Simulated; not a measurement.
# I(V) of Ni(111) / 5.5 Å vacuum / Ni(111)

How does Ni(111) / 5.5 Å vacuum / Ni(111) conduct as the bias rises, and where does the voltage fall?

Main program and level: unnamed code; plane-wave DFT, PBE, PAW files, collinear spin; density and current solved under bias between two reservoirs (Landauer), atoms on ideal sites.

### 1. Starting point

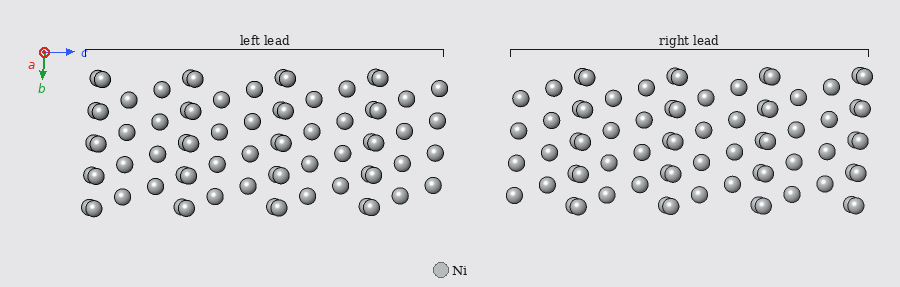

Start, viewed from the side, with the c axis across the page; nickel light grey. 1×4×1 cells are drawn. Some periodic images of atoms are drawn too.

The cell holds 24 atoms: 24 Ni. Its edges and angles: a = 2.492 Å, b = 2.492 Å, c = 64.261 Å, α = 90.0°, β = 90.0°, γ = 120.0°. It derives from Ni. Regions: left lead, 12 atoms (12 Ni); right lead, 12 atoms (12 Ni). Vacuum lies along c.

### 2. Parallel moments

The density is solved on a 9×9 mesh with one point along the slab's normal, since vacuum closes the cell; the transmission takes a finer 24×24 mesh, because tunnelling weighs small parts of the zone. The current is taken at 300 K, and the energy step of 0.036 eV resolves that Fermi function; the density is filled with the wider smearing of 0.1 eV, which the coarser mesh needs. The outer part of each lead acts as a reservoir.

Contents of input.yaml:

```yaml
crystal:
  lattice:
    - [2.4918442969, 0.0, 0.0]
    - [-1.2459221485, 2.1580004634, 0.0]
    - [0.0, 0.0, 64.2608116697]
  atoms:
    - { symbol: Ni, position: [0.0, 0.0, 0.108931086], spin: 1.0 }
    - { symbol: Ni, position: [0.3333333333, 0.6666666667, 0.1405924095], spin: 1.0 }
    - { symbol: Ni, position: [0.6666666667, 0.3333333333, 0.172253733], spin: 1.0 }
    - { symbol: Ni, position: [0.0, 0.0, 0.2039150566], spin: 1.0 }
    - { symbol: Ni, position: [0.3333333333, 0.6666666667, 0.2355763801], spin: 1.0 }
    - { symbol: Ni, position: [0.6666666667, 0.3333333333, 0.2672377036], spin: 1.0 }
    - { symbol: Ni, position: [0.0, 0.0, 0.2988990271], spin: 1.0 }
    - { symbol: Ni, position: [0.3333333333, 0.6666666667, 0.3305603507], spin: 1.0 }
    - { symbol: Ni, position: [0.6666666667, 0.3333333333, 0.3622216742], spin: 1.0 }
    - { symbol: Ni, position: [0.0, 0.0, 0.3938829977], spin: 1.0 }
    - { symbol: Ni, position: [0.3333333333, 0.6666666667, 0.4255443213], spin: 1.0 }
    - { symbol: Ni, position: [0.6666666667, 0.3333333333, 0.4572056448], spin: 1.0 }
    - { symbol: Ni, position: [0.3333333333, 0.6666666667, 0.5427943552], spin: 1.0 }
    - { symbol: Ni, position: [0.6666666667, 0.3333333333, 0.5744556787], spin: 1.0 }
    - { symbol: Ni, position: [0.0, 0.0, 0.6061170023], spin: 1.0 }
    - { symbol: Ni, position: [0.3333333333, 0.6666666667, 0.6377783258], spin: 1.0 }
    - { symbol: Ni, position: [0.6666666667, 0.3333333333, 0.6694396493], spin: 1.0 }
    - { symbol: Ni, position: [0.0, 0.0, 0.7011009729], spin: 1.0 }
    - { symbol: Ni, position: [0.3333333333, 0.6666666667, 0.7327622964], spin: 1.0 }
    - { symbol: Ni, position: [0.6666666667, 0.3333333333, 0.7644236199], spin: 1.0 }
    - { symbol: Ni, position: [0.0, 0.0, 0.7960849434], spin: 1.0 }
    - { symbol: Ni, position: [0.3333333333, 0.6666666667, 0.827746267], spin: 1.0 }
    - { symbol: Ni, position: [0.6666666667, 0.3333333333, 0.8594075905], spin: 1.0 }
    - { symbol: Ni, position: [0.0, 0.0, 0.891068914], spin: 1.0 }
magnetization:
  spin_polarized: true
kpoints:
  mp_grid: { grid: [9, 9, 1] }
hamiltonian:
  xc: pbe
scf:
  occupations: { method: fermi_dirac, width: 0.1 }
  max_iter: 80
output:
  current_voltage:
    leads: [[5, 6], [17, 18]]
    bias: [0.2, 0.5, 1.0]
    kmesh: [24, 24]
    de: 0.036
    electrode_ends: [11, 12]
  write_potential: true
  write_density: true
  volumetric_format: npy
```

Run with:

```console
dft run input.yaml --threads 4 --pin off --max-ram 15360MiB --backend cpu --events-out ev --progress --plain --runs-dir out
```

Numbers of over 12 decimals in the logs are rounded to 6 here.

Output:

```text
Engine: dft, aarch64-unknown-linux-gnu
Pseudopotentials: kind: paw
Pseudopotential: Ni, paw, valence charge 18, recommended cutoff 420 eV (normal), Ni.paw
Functional definition: PBE
  parameter kappa = 0.804
  parameter beta = 0.066725
  exchange = pbe_x(kappa = kappa, mu = beta*pi^2/3)
  correlation = pbe_c(beta = beta)
Crystal: 24 atoms, lattice volume = 345.556 Å³
Basis set: ecut = 420 eV, 6509 PW (Γ)
Bands: 274, of which v1, the nominal top of the filled ones, is band 216 counted from 1 (215 counted from 0)
Symmetry: 12 space group operations
Space group: P-3m1 (ITA 164), of the structure as read, at distance tolerance 7.0e-5 Å
Magnetic group: BNS 164.85 (UNI 1315), of the structure as read, at distance tolerance 7.0e-5 Å
k-points: 12 of 81
Non-local potential: Ni, projectors of the file, l = 0: 3, l = 1: 2, l = 2: 3, l = 3: 1
PAW form: soft (Blöchl's): semilocal exchange-correlation on the pseudo side does not see the compensation charge
PAW one-centre angular grid: Ni, 590 points (default); XC on 64 Gauss nodes
Initial density: superposition of atomic densities (neutral atoms: chi_scale 0, normalization atom)
Starting moments: Σ|m| = 24 μB on 24 of 24 sites
Initial wavefunctions: pseudopotential atomic-orbital guess
Functional: x = pbe(κ = 0.804, μ = 0.219515), c = pbe(β = 0.066725)
SCF iter   1: F=—  HF=-140132.042959 eV  |F-HF|=—  |Δ(HF+E_count)|=         —  Δρ=4.15e-2 (↑2.66e-2 ↓4.15e-2)  dr2=2.08e1  dr2_m=4.15e-1  M=21.251 μB ∫|m|=22.533 μB  β_m=0.30  ethr=3.10e-3  ⟨swp⟩=6.0  Hψ=24220  notcnv=0  defer=575
Mixer restart at iter 1: flushing history
preconditioner: auto → LDOS  [metal: Δε(μ)=0.013 eV  Ē_g=8.650 eV  σ=0.100 eV  W_gap=0.03  n_scr=56 (ndim 8)  ℏωp=30.9 eV  f_vac=0.218  D(μ)=39.46/eV (n_scr^D=518)]
spin=Collinear: LDOS preconditioning applied to the charge; magnetization (m = ρ↑ − ρ↓) channel mixes plain (no charge-response kernel on spin).
SCF iter   2: F=—  HF=-140132.007016 eV  |F-HF|=—  |Δ(HF+E_count)|=   3.59e-2  Δρ=2.45e-2 (↑1.30e-2 ↓2.45e-2)  dr2=2.18e0  dr2_m=3.39e-1  M=18.751 μB ∫|m|=20.364 μB  β_m=0.28  ethr=3.10e-3  ⟨swp⟩=2.2  Hψ=10410  notcnv=0  defer=717
SCF iter   3: F=—  HF=-140138.396787 eV  |F-HF|=—  |Δ(HF+E_count)|=    6.39e0  Δρ=1.87e-2 (↑8.14e-3 ↓1.87e-2)  dr2=6.85e-1  dr2_m=3.89e-1  M=18.102 μB ∫|m|=19.820 μB  β_m=0.39  ethr=5.05e-4  ⟨swp⟩=2.4  Hψ=10300  notcnv=0  defer=721
SCF iter   4: F=—  HF=-140146.276960 eV  |F-HF|=—  |Δ(HF+E_count)|=    7.88e0  Δρ=2.20e-2 (↑6.04e-3 ↓2.20e-2)  dr2=8.77e-1  dr2_m=4.61e-1  M=16.458 μB ∫|m|=18.430 μB  β_m=0.82  ethr=1.59e-4  ⟨swp⟩=2.1  Hψ=10193  notcnv=0  defer=733
SCF iter   5: F=-140142.772436 eV  HF=-140149.114048 eV  |F-HF|=6.34e0  |Δ(HF+E_count)|=    2.84e0  Δρ=2.94e-2 (↑2.57e-2 ↓2.94e-2)  dr2=7.44e0  dr2_m=4.21e-2  M=17.425 μB ∫|m|=19.266 μB  β_m=0.10  ethr=1.59e-4  ⟨swp⟩=2.9  Hψ=13027  notcnv=0  defer=733  recentre
SCF iter   6: F=-140150.538881 eV  HF=-140147.433403 eV  |F-HF|=3.11e0  |Δ(HF+E_count)|=    1.68e0  Δρ=9.60e-3 (↑6.42e-3 ↓9.60e-3)  dr2=2.43e-1  dr2_m=1.75e-1  M=16.381 μB ∫|m|=18.349 μB  β_m=0.30  ethr=1.59e-4  ⟨swp⟩=2.3  Hψ=13424  notcnv=0  defer=745
SCF iter   7: F=-140151.238057 eV  HF=-140151.366811 eV  |F-HF|=1.29e-1  |Δ(HF+E_count)|=    3.93e0  Δρ=2.57e-3 (↑1.52e-3 ↓2.57e-3)  dr2=1.36e-1  dr2_m=4.13e-3  M=14.330 μB ∫|m|=16.591 μB  β_m=0.36  ethr=5.64e-5  ⟨swp⟩=3.0  Hψ=14258  notcnv=0  defer=745
SCF iter   8: F=-140151.355767 eV  HF=-140151.347232 eV  |F-HF|=8.54e-3  |Δ(HF+E_count)|=   1.96e-2  Δρ=8.46e-4 (↑8.46e-4 ↓8.05e-4)  dr2=4.98e-3  dr2_m=8.43e-4  M=14.240 μB ∫|m|=16.522 μB  β_m=0.42  ethr=3.15e-5  ⟨swp⟩=1.4  Hψ=7351  notcnv=0  defer=745
SCF iter   9: F=-140151.361481 eV  HF=-140151.361696 eV  |F-HF|=2.15e-4  |Δ(HF+E_count)|=   1.45e-2  Δρ=8.29e-4 (↑4.03e-4 ↓8.29e-4)  dr2=1.30e-3  dr2_m=1.03e-3  M=14.358 μB ∫|m|=16.607 μB  β_m=0.44  ethr=1.15e-6  ⟨swp⟩=2.8  Hψ=12502  notcnv=0  defer=755
[...]
SCF iter  11: F=-140151.362199 eV  HF=-140151.362370 eV  |F-HF|=1.70e-4  |Δ(HF+E_count)|=   8.13e-5  Δρ=2.49e-4 (↑7.53e-5 ↓2.49e-4)  dr2=2.45e-4  dr2_m=4.92e-5  M=14.328 μB ∫|m|=16.567 μB  β_m=0.70  ethr=1.92e-8  ⟨swp⟩=2.9  Hψ=13354  notcnv=0  defer=756
SCF iter  12: F=-140151.362330 eV  HF=-140151.362390 eV  |F-HF|=5.92e-5  |Δ(HF+E_count)|=   2.01e-5  Δρ=8.52e-5 (↑5.51e-5 ↓8.52e-5)  dr2=6.60e-5  dr2_m=7.92e-6  M=14.335 μB ∫|m|=16.572 μB  β_m=0.66  ethr=1.92e-8  ⟨swp⟩=2.1  Hψ=11042  notcnv=0  defer=756
SCF iter  13: F=-140151.362371 eV  HF=-140151.362387 eV  |F-HF|=1.62e-5  |Δ(HF+E_count)|=   2.42e-6  Δρ=6.39e-5 (↑4.14e-5 ↓6.39e-5)  dr2=2.34e-5  dr2_m=2.60e-6  M=14.334 μB ∫|m|=16.571 μB  β_m=0.55  ethr=1.53e-8  ⟨swp⟩=2.0  Hψ=9205  notcnv=0  defer=756
SCF iter  14: F=-140151.362389 eV  HF=-140151.362387 eV  |F-HF|=1.72e-6  |Δ(HF+E_count)|=   1.97e-7  Δρ=3.15e-5 (↑1.34e-5 ↓3.15e-5)  dr2=3.43e-6  dr2_m=4.86e-7  M=14.333 μB ∫|m|=16.570 μB  β_m=0.57  ethr=5.42e-9  ⟨swp⟩=2.0  Hψ=9079  notcnv=0  defer=756
SCF iter  15: F=-140151.362390 eV  HF=-140151.362390 eV  |F-HF|=4.43e-7  |Δ(HF+E_count)|=   2.50e-6  Δρ=1.07e-5 (↑5.34e-6 ↓1.07e-5)  dr2=5.78e-7  dr2_m=1.14e-7  M=14.332 μB ∫|m|=16.569 μB  β_m=0.70  ethr=7.93e-10  ⟨swp⟩=2.5  Hψ=10696  notcnv=0  defer=756
SCF iter  16: F=-140151.362390 eV  HF=-140151.362391 eV  |F-HF|=3.45e-7  |Δ(HF+E_count)|=   1.02e-6  Δρ=9.65e-6 (↑6.32e-6 ↓9.65e-6)  dr2=5.72e-7  dr2_m=3.53e-8  M=14.332 μB ∫|m|=16.569 μB  β_m=0.64  ethr=1.34e-10  ⟨swp⟩=2.8  Hψ=12480  notcnv=0  defer=756
SCF iter  17: F=-140151.362390 eV  HF=-140151.362391 eV  |F-HF|=3.31e-7  |Δ(HF+E_count)|=   1.25e-7  Δρ=6.30e-6 (↑3.66e-6 ↓6.30e-6)  dr2=3.81e-7  dr2_m=1.13e-8  M=14.332 μB ∫|m|=16.568 μB  β_m=0.51  ethr=1.32e-10  ⟨swp⟩=2.0  Hψ=9175  notcnv=0  defer=756
SCF iter  18: F=-140151.362391 eV  HF=-140151.362391 eV  |F-HF|=6.05e-8  |Δ(HF+E_count)|=   6.93e-9  Δρ=2.01e-6 (↑1.44e-6 ↓2.01e-6)  dr2=6.64e-8  dr2_m=2.90e-9  M=14.331 μB ∫|m|=16.568 μB  β_m=0.48  ethr=8.83e-11  ⟨swp⟩=2.0  Hψ=8622  notcnv=0  defer=756
SCF iter  19: F=-140151.362390 eV  HF=-140151.362391 eV  |F-HF|=2.43e-7  |Δ(HF+E_count)|=   2.56e-9  Δρ=1.63e-6 (↑9.20e-7 ↓1.63e-6)  dr2=2.46e-7  dr2_m=1.58e-9  M=14.331 μB ∫|m|=16.568 μB  β_m=0.58  ethr=1.54e-11  ⟨swp⟩=2.0  Hψ=8610  notcnv=0  defer=756
SCF iter  20: F=-140151.362391 eV  HF=-140151.362391 eV  |F-HF|=6.29e-8  |Δ(HF+E_count)|=  4.07e-10  Δρ=1.12e-6 (↑4.76e-7 ↓1.12e-6)  dr2=6.51e-8  dr2_m=5.87e-10  M=14.331 μB ∫|m|=16.568 μB  ethr=1.54e-11  ⟨swp⟩=11.7  Hψ=30187  notcnv=0
SCF 1 converged in 20 iterations: F = -140151.362391 eV  dr2 = 6.51e-8
  greatest PAW one-centre occupation: 1.001 electrons in one spin orbital (limit 2), on the Ni atom at site 12 (counted from 0), in its partial waves of l = 1
at 1 of the mixer's solves, the last at iteration 4, it left a direction of its history that read negative out of its fit and stepped the other way along it
bias +0 V, iteration  1: dr2 1.10e-1 eV, mean Fermi level 12.5304 eV
bias +0 V, iteration  2: dr2 4.30e-2 eV, mean Fermi level 12.5311 eV
bias +0 V, iteration  3: dr2 4.90e-3 eV, mean Fermi level 12.5302 eV
bias +0 V, iteration  4: dr2 1.15e-2 eV, mean Fermi level 12.5319 eV
bias +0 V, iteration  5: dr2 2.57e-2 eV, mean Fermi level 12.5307 eV
bias +0 V, iteration  6: dr2 1.01e-3 eV, mean Fermi level 12.5329 eV
bias +0 V, iteration  7: dr2 3.46e-4 eV, mean Fermi level 12.5314 eV
bias +0 V, iteration  8: dr2 1.48e-3 eV, mean Fermi level 12.5323 eV
bias +0 V, iteration  9: dr2 1.92e-4 eV, mean Fermi level 12.5307 eV
bias +0 V, iteration 10: dr2 6.38e-4 eV, mean Fermi level 12.5318 eV
bias +0 V, iteration 11: dr2 3.39e-4 eV, mean Fermi level 12.5306 eV
bias +0 V, iteration 12: dr2 8.66e-5 eV, mean Fermi level 12.5314 eV
bias +0 V, iteration 13: dr2 1.01e-5 eV, mean Fermi level 12.5310 eV
bias +0 V, iteration 14: dr2 1.47e-5 eV, mean Fermi level 12.5311 eV
bias +0 V, iteration 15: dr2 1.19e-5 eV, mean Fermi level 12.5309 eV
bias +0 V, iteration 16: dr2 5.31e-6 eV, mean Fermi level 12.5310 eV
bias +0 V, iteration 17: dr2 1.75e-6 eV, mean Fermi level 12.5311 eV
bias +0 V, iteration 18: dr2 9.76e-7 eV, mean Fermi level 12.5310 eV
bias +0 V, iteration 19: dr2 6.19e-7 eV, mean Fermi level 12.5310 eV
bias +0 V, iteration 20: dr2 2.78e-7 eV, mean Fermi level 12.5310 eV
bias +0 V, iteration 21: dr2 1.67e-7 eV, mean Fermi level 12.5310 eV
bias +0 V, iteration 22: dr2 6.24e-8 eV, mean Fermi level 12.5310 eV
bias +0.2 V, iteration  1: dr2 5.26e2 eV, mean Fermi level 12.5288 eV
bias +0.2 V, iteration  2: dr2 2.90e2 eV, mean Fermi level 12.5306 eV
bias +0.2 V, iteration  3: dr2 6.35e0 eV, mean Fermi level 12.5290 eV
bias +0.2 V, iteration  4: dr2 1.45e0 eV, mean Fermi level 12.5260 eV
bias +0.2 V, iteration  5: dr2 1.22e0 eV, mean Fermi level 12.5343 eV
bias +0.2 V, iteration  6: dr2 3.97e-1 eV, mean Fermi level 12.5311 eV
bias +0.2 V, iteration  7: dr2 1.98e-2 eV, mean Fermi level 12.5315 eV
bias +0.2 V, iteration  8: dr2 1.85e-1 eV, mean Fermi level 12.5293 eV
bias +0.2 V, iteration  9: dr2 9.34e-3 eV, mean Fermi level 12.5340 eV
bias +0.2 V, iteration 10: dr2 6.49e-3 eV, mean Fermi level 12.5302 eV
bias +0.2 V, iteration 11: dr2 2.88e-3 eV, mean Fermi level 12.5310 eV
bias +0.2 V, iteration 12: dr2 4.23e-4 eV, mean Fermi level 12.5307 eV
bias +0.2 V, iteration 13: dr2 2.27e-3 eV, mean Fermi level 12.5308 eV
bias +0.2 V, iteration 14: dr2 7.66e-4 eV, mean Fermi level 12.5307 eV
bias +0.2 V, iteration 15: dr2 1.40e-4 eV, mean Fermi level 12.5311 eV
bias +0.2 V, iteration 16: dr2 8.98e-5 eV, mean Fermi level 12.5309 eV
bias +0.2 V, iteration 17: dr2 8.23e-5 eV, mean Fermi level 12.5309 eV
bias +0.2 V, iteration 18: dr2 9.06e-5 eV, mean Fermi level 12.5309 eV
[...]
bias +1 V, iteration 10: dr2 1.73e-4 eV, mean Fermi level 12.5285 eV
bias +1 V, iteration 11: dr2 1.38e-4 eV, mean Fermi level 12.5285 eV
bias +1 V, iteration 12: dr2 3.19e-5 eV, mean Fermi level 12.5285 eV
bias +1 V, iteration 13: dr2 9.25e-6 eV, mean Fermi level 12.5285 eV
bias +1 V, iteration 14: dr2 2.68e-6 eV, mean Fermi level 12.5286 eV
bias +1 V, iteration 15: dr2 2.86e-6 eV, mean Fermi level 12.5286 eV
bias +1 V, iteration 16: dr2 5.58e-6 eV, mean Fermi level 12.5286 eV
bias +1 V, iteration 17: dr2 1.16e-6 eV, mean Fermi level 12.5286 eV
bias +1 V, iteration 18: dr2 1.18e-6 eV, mean Fermi level 12.5286 eV
bias +1 V, iteration 19: dr2 1.40e-7 eV, mean Fermi level 12.5286 eV
bias +1 V, iteration 20: dr2 2.85e-7 eV, mean Fermi level 12.5286 eV
bias +1 V, iteration 21: dr2 7.26e-8 eV, mean Fermi level 12.5286 eV
transmission: 410 of 4026 steps passed
transmission: 806 of 4026 steps passed
[...]
transmission: 4026 of 4026 steps passed
WARN: The output density's exchange-correlation potential varies sharply where the density is thin. Do not read a vacuum level from v_tot or v_xc, or from such a field of the output density. On a cell that repeats whose density bears no net charge and no dipole along the vacuum's axis use v_es (v_loc + v_h of the components); under efield.dipole_correction with no amplitude use v_es + v_field, which holds any externa [...]
SCF converged after 20 iterations
Magnetization: 14.3314 μB (223.1657 up, 208.8343 down)
Absolute magnetization: 16.5868 μB (∫|ρ↑−ρ↓|, with the PAW one-centre terms)
Spin contamination: 0.1758 ħ² per cell (⟨S²⟩ above its minimum at these occupations)
Per-site moments (μB) at R_I (Å): [(0.675076, 1.027886), (0.668683, 1.027886), (0.626944, 1.027886), (0.612719, 1.027886), (0.615732, 1.027886), (0.618294, 1.027886), (0.618393, 1.027886), (0.615876, 1.027886), (0.612638, 1.027886), (0.626575, 1.027886), (0.668259, 1.027886), (0.674208, 1.027886), (0.674208, 1.027886), (0.668259, 1.027886), (0.626575, 1.027886), (0.612638, 1.027886), (0.615876, 1.027886), (0.618393, 1.027886), (0.618294, 1.027886), (0.615732, 1.027886), (0.612719, 1.027886), (0.626944, 1.027886), (0.668683, 1.027886), (0.675076, 1.027886)]
Free energy (F): -140151.362391 eV
Harris-Foulkes:  -140151.362391 eV  (|F-HF|=6.29e-8)
Internal energy: -140150.024098 eV  (E = F + TS)
E sigma→0 (E₀):  -140150.693244 eV
Entropy (-TS):   -1.338293 eV (-55.762 meV/atom)
Fermi energy:    12.528615 eV
--- Per-component energies (eV) ---
  E_band       = -9227.720444
  E_kinetic    = 6763.858927
  E_local      = -1017150.005484  (includes V_loc(G=0)·N_el)
  E_nonlocal   = 15266.569881
  E_hartree    = 500563.957823
  E_xc         = -2027.850784
  E_vxc        = -2614.257429  (∫ρ·V_xc dr)
  E_paw        = -39122.360910  (= ΣΔE_a)
  E_vpaw       = -12621.699416  (= ΣTr[D̂ρ^β])
  E_aug_tail   = 0.013572  (compensation charges beyond the density's cutoff)
  E_ewald      = 395555.792878
  E_smearing   = -1.338293  (= −TS)
  E_closure    = -0.000000  (closes the sum)
  Σ components = -140151.362391   (vs F -140151.362391, Δ=0.00e0)
--- Band table (eV; the first three rows and the last of 24) ---
  k-point 0 ↑: bands = [... 212 lower, 11.5024, 11.5024, 11.5024, 11.5024, 11.6237, 11.6366, 11.6366, 11.6366, ... 54 higher]
  k-point 1 ↑: bands = [... 212 lower, 11.4367, 11.4388, 11.4388, 11.4477, 11.5295, 11.5295, 11.6118, 11.6236, ... 54 higher]
  k-point 2 ↑: bands = [... 212 lower, 11.5161, 11.5161, 11.5865, 11.5865, 11.6777, 11.6777, 11.6978, 11.7085, ... 54 higher]
  k-point 11 ↓: bands = [... 212 lower, 12.6495, 12.6496, 12.6546, 12.6546, 17.4712, 17.4712, 17.4752, 17.4752, ... 54 higher]
--- Current–voltage curve ---
  leads      : [5, 6] from 7.00 to 29.38 and [17, 18] from 34.88 to 57.26 Å, reservoirs outside 21.24 and 43.02
  electrodes : end at 29.38 and 34.88 Å
  density    : 291 bands, filled at a thermal energy of 1.000e-1 eV; current at 300 K
  bias (V)   current (A)   every other point   every other energy   edges, levels   drop (V)   electrons moved   misfit (meV)   iterations
        +0      0.0000e0            0.0000e0             0.0000e0        0.0000e0     +0.000            0.00e0           20.7   22
      +0.2     1.9385e-7           1.7014e-7            1.9374e-7       2.9481e-9     +0.199           1.88e-3           20.8   26
      +0.5     4.9518e-7           4.4341e-7            4.9614e-7       3.0588e-9     +0.497           5.12e-3           20.8   25
        +1     1.0693e-6           1.0762e-6            1.0769e-6       9.8483e-9     +0.994           1.04e-2           20.8   21
  At 0 V the conductance is 1.0188e-6 S, 1.8946e13 S/m².
```

Elapsed: 51 min, on 4 threads of Arm Neoverse V1, shared host; peak memory 4.1 GiB; 3.3 h of CPU time.

This step gave:

```
free energy                               : -140151.3624 eV
energy at zero smearing                   : -140150.6932 eV
Fermi energy                              : 12.53 eV
magnetization                             : 14.33 μB
absolute magnetization                    : 16.59 μB
conductance at 0 V                        : 1.89e13 S/m²
conductance at 0 V per cell               : 0.01315 G₀
current at 0.2 V                          : 1.94e-7 A
voltage drop at 0.2 V                     : 0.1988 V
current at 0.5 V                          : 4.95e-7 A
voltage drop at 0.5 V                     : 0.4975 V
current at 1 V                            : 1.07e-6 A
voltage drop at 1 V                       : 0.9938 V
cell area                                 : 5.377 Å²
I/V at the lowest positive bias, per cell : 0.01251 G₀
```

Cell area 5.377 Å². Table of current through one cell by bias:

| bias (V) | I (μA) | current ampere up (μA) | current_ampere down (μA) |
| --- | --- | --- | --- |
| 0.000 | 0 | 0 | 0 |
| 0.200 | 0.194 | 0.0896 | 0.104 |
| 0.500 | 0.495 | 0.197 | 0.298 |
| 1.000 | 1.07 | 0.386 | 0.683 |

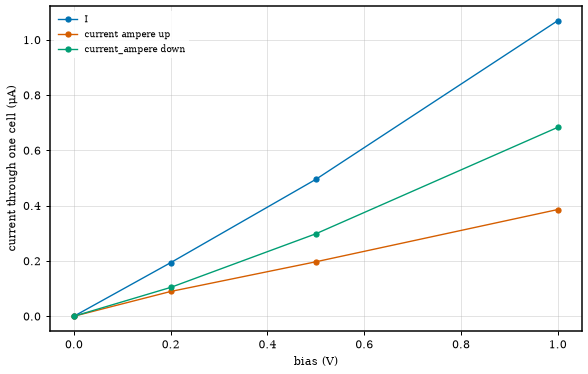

Current through one cell against bias.

Curves for up to five of the biases; the window between the two Fermi levels is ±V/2. Transmission per spin, zone mean, spin up against energy, zero at the mean Fermi level; read off at these points:

| energy (eV) | 0 V | 0.2 V | 0.5 V | 1 V |
| --- | --- | --- | --- | --- |
| -0.60 | - | - | - | 0.0161 |
| -0.40 | - | - | 0.00718 | 0.0144 |
| -0.20 | 0.00902 | 0.00899 | 0.00872 | 0.00802 |
| 0.00 | 0.0126 | 0.0124 | 0.00922 | 0.00921 |
| 0.04 | 0.0136 | 0.0125 | 0.00980 | 0.00984 |
| 0.14 | 0.0157 | 0.0115 | 0.0115 | 0.0107 |
| 0.20 | 0.0127 | 0.0127 | 0.0128 | 0.0104 |
| 0.36 | - | 0.0170 | 0.0174 | 0.0104 |
| 0.40 | - | - | 0.0156 | 0.0110 |
| 0.60 | - | - | - | 0.0155 |
| 0.76 | - | - | - | 0.0218 |

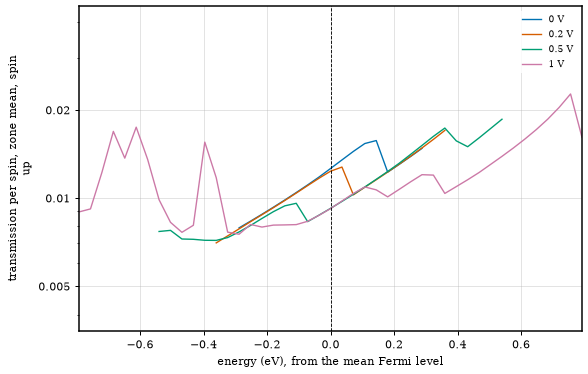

Transmission per spin, zone mean, spin up against energy.

(Part 1 of 3 ends here.)

[Logs are printed without paths, hosts, clocks, repeated set-up lines and the standing remarks that a program may print on its own settings, such as how far it seeks lower states.]

[Hosts, paths, dates, database ids (printed as entryN), source tags and the programs' standing remarks are cut or masked in the printed files.]
